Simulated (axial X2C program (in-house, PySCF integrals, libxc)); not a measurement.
## Relativistic diatomic calculation for AtCd⁺

System: AtCd⁺, single determinant with Ω = 2 (not the lowest found). The distance is the PBE0 minimum at charge 1.
Method: expectation values, HF and Kohn-Sham, two-component X2C with atomic mean-field Coulomb and Gaunt terms, At dyall-cv3z, Cd dyall-cv3z (cores contracted) (axial X2C program (in-house, PySCF integrals, libxc)).

## Results in brief

- outcome: converged; the levels of theory disagree widely
- hardware: 1 thread of Arm Neoverse N1, 98 GiB of memory available, shared host
- wall time: 20 s
- peak memory: 0.78 GiB

## Input
```
{"zs": [85, 48], "q": 1, "bas": ["dyall-cv3z", "dyall-cv3z"], "r0": 2.83, "levels": ["PBE0", "HF", "TPSSh", "BHandHLYP", "LDA"], "nst": 2}
```

The line is the task of a batch: nuclear charges, charge, bases, the levels to run, a first guess of the distance and further settings. This report covers the levels named above. The log is that of the reference distance, started from orbitals converged before.

The run was one of a batch that the task file lists, launched with:
```bash
python <driver script> task.json out
```

## Output
```
two-component X2C + atomic mean field  PBE0
basis functions 298  fitting functions 1469  grid points 5807
iter        total energy     max residual
   1     -28475.795089274     4.49e-05
   2     -28475.795089274     8.81e-06
converged
one-electron -40451.06063813  Coulomb 11790.12877568  exact exchange -141.97291429  xc functional -434.55876177  nuclear repulsion 787.68442924  atomic mean-field constant -26.01598001
```

## Expectation values by level of theory

| quantity | PBE0 | HF | TPSSh | BHandHLYP | LDA |
| --- | --- | --- | --- | --- | --- |
| effective field for an electron dipole moment (GV/cm) | 42.6 | 50.3 | 40.4 | 44.6 | 36.6 |
| field gradient at the first nucleus (a.u.) | −1.47 | −4.08 | −1.38 | −2.22 | −0.582 |
| field gradient at the second nucleus (a.u.) | −1.63 | −2.29 | −1.57 | −1.75 | −1.31 |
| A∥/gI, first nucleus (MHz) | 934 | 593 | 960 | 907 | 1160 |
| A∥/gI, second nucleus (MHz) | 1920 | 1940 | 1920 | 1950 | 1820 |

Each column comes from one determinant with 2 or more unpaired spinors, which can mix states, in a basis with contracted cores. The levels disagree widely: the field gradient at the first nucleus runs from −4.08 to −0.582 a.u. They may not all have settled in the same state, and these values aren't reliable properties of the molecule.

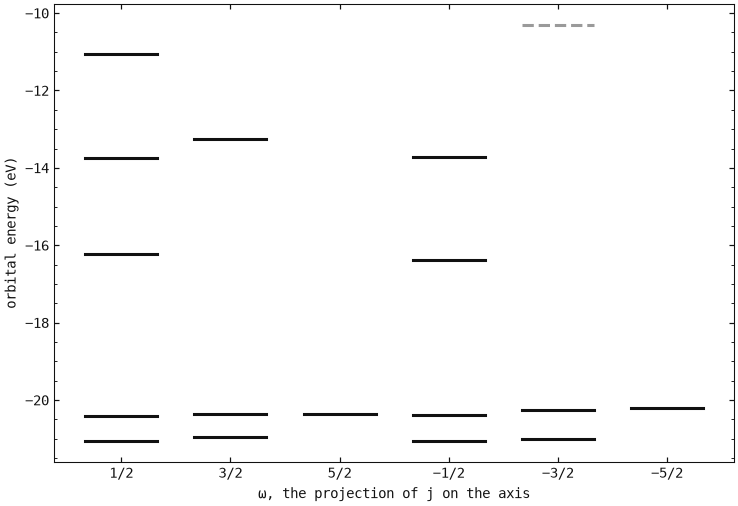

Orbital energies (PBE0) near the frontier at 2.74 Å, filled (solid) and empty (dashed). The highest filled spinor (1/2; 55 % Cd s, 24 % At p) lies at −11.05 eV, the lowest empty one (−3/2; 93 % At p, 4 % Cd p) at −10.30 eV.
